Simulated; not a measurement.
System: WSSe/WSSe (bilayer of trigonal-prismatic sheets).

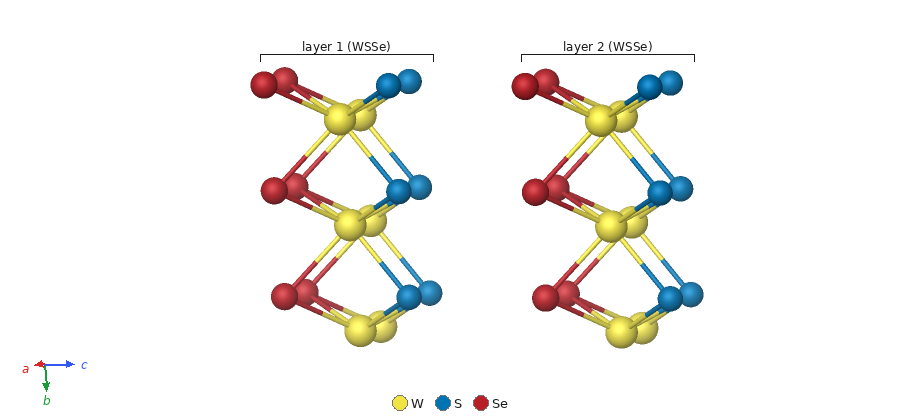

The structure (tungsten yellow, sulfur blue, selenium red). 2×3×1 cells are drawn.

The cell holds 6 atoms: 2 W, 2 S and 2 Se. Cell: a = 3.219 Å, b = 3.219 Å, c = 43.400 Å, α = 90.0°, β = 90.0°, γ = 120.0°. Regions: layer 1 (WSSe), 3 atoms (1 W, 1 S and 1 Se); layer 2 (WSSe), 3 atoms (1 W, 1 S and 1 Se). Vacuum lies along c.

```xyz
6
Lattice="3.2187 0.0000 0.0000 -1.6094 2.7875 0.0000 0.0000 0.0000 43.4000" Properties=species:S:1:pos:R:3
W     0.0000    1.8583   18.3706
S     1.6094    0.9292   19.9117
Se    1.6094    0.9292   16.6515
W     0.0000    1.8583   25.2051
S     1.6094    0.9292   26.7485
Se    1.6094    0.9292   23.4868
```

The structure was relaxed with PBE-D3(BJ). At the settings of the band run the largest force is still 0.12 eV/Å. The runs that relaxed it are not among those shown. Spin-orbit coupling is left out unless a run names it.

Gaps computed with an electronic-structure code without a self-energy: PBE 1.09 eV and PBE+SOC 0.77 eV.

What gap should G0W0 on PBE give (6×6×1 mesh, 574 empty bands, screening to 75 eV, PAW set soft_1 files)?

About 1.65 eV: on its mesh the run moves the gap from 1.10 eV by +0.55 eV. Spin-orbit coupling is not in that value; its −0.33 eV at the PBE level would bring it to about 1.32 eV. Bands and cutoff are finite, so the gap is not at the basis limit. The miss can reach some tenths of an eV and take either sign; the mesh is an error of its own. The mesh in the plane is coarse for a sheet; gap and any exciton binding can still move on denser ones. The many-body steps are scalar-relativistic: spin-orbit coupling is not in them.

Run times and hardware (WSeS, 6 atoms, cutoff 420 eV), all on 4 threads of Arm Neoverse V1, shared host:

| run | level | k-mesh | empty bands | screening cutoff | frequencies | wall time |
| --- | --- | --- | --- | --- | --- | --- |
| SCF and bands | PBE | 9×9×1 | – | – | – | 16 s |
| G0W0 | PBE | 6×6×1 | 574 | 75 eV | contour deformation | 13 min |
| SCF and bands | PBE, spin-orbit | 9×9×1 | – | – | – | 79 s |

[Paths, hosts, dates, memory and timing lines, banners, echoed tables and standing remarks are left out of the program output.]

[Logs are printed without paths, hosts, clocks, repeated set-up lines and the standing remarks that a program may print on its own settings, such as how far it seeks lower states.]

[Runs of the session that timed out or met a known fault of the program may be left out.]

[Cells called generated may have been cut or substituted from an entry of the Crystallography Open Database or the Materials Project.]

[Hosts, paths, dates, database ids (printed as entryN), source tags and the programs' standing remarks are cut or masked in the printed files.]
